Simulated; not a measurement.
## Ligand exchange: MgHF + GaH2(SH) → MgH(SH) + GaH2F

Species: MgHF `[F][MgH]`, singlet; GaH2(SH), singlet; MgH(SH), singlet; GaH2F `[F][GaH2]`, singlet. The partners trade F for SH: Mg–F and Ga–SH bonds give way to Mg–SH and Ga–F.

Shapes, held fixed at every level: PBE0-D4/def2-TZVP. Programs: an electronic-structure code. The zero-point and thermal change to 298 K, harmonic and unscaled (PBE0-D4/def2-TZVP), is -2.5 kJ/mol.

| level | kind | ΔH(298 K) (kJ/mol) | less CCSD(T)/def2-TZVPP | core time (sum over the molecules) |
| --- | --- | --- | --- | --- |
| HF/def2-TZVPP | Hartree–Fock | +36.6 | -11.2 | – |
| PBE-D4/def2-TZVPP | GGA | +52.3 | +4.5 | 7.6 s |
| B3LYP-D4/def2-TZVPP | global hybrid | +51.7 | +3.9 | 12 s |
| PBE0-D4/def2-TZVPP | global hybrid | +50.6 | +2.8 | 10 s |
| wB97X-V/def2-TZVPP | range-separated hybrid | +47.0 | -0.8 | 22 s |
| CCSD(T)/def2-SVP | coupled cluster or CI | +52.7 | +4.9 | 7.7 s |
| CCSD(T)/def2-TZVPP | coupled cluster or CI | +47.8 | 0.0 | 40 s |

The highest level, CCSD(T)/def2-TZVPP, gives ΔH(298 K) = +47.8 kJ/mol; the levels span +36.6 to +52.7. The column of differences is taken from that level and isn't an error. No measured value is set beside it here. Relativity is left out for Ga. Outer-core shells of Ga, Mg are correlated, in sets that cover them unevenly. Core time is wall time times threads, on shared x86 and Arm servers, and rough.

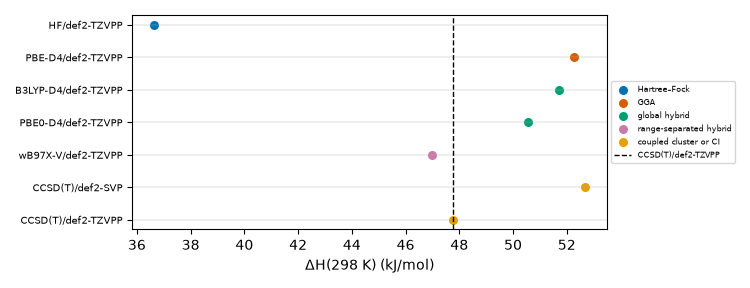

The values of the table, level by level.

Time and hardware: 28 timed runs behind this (inputs of 3 to 5 atoms) took 0.3 to 30 s of wall time each (median 1.7 s), on 2 threads (processor not recorded). Of these: CCSD(T)/def2-SVP single point (4 runs), 0.3 to 2.3 s each; PBE0-D4/def2-TZVPP single point (4 runs), 0.35 to 2.5 s each; wB97X-V/def2-TZVPP single point (4 runs), 1.3 to 4.5 s each; PBE0-D4/def2-TZVP vibrational analysis (4 runs), 5.5 to 30 s each. Each time covers all that its run computed. The program was a development build.
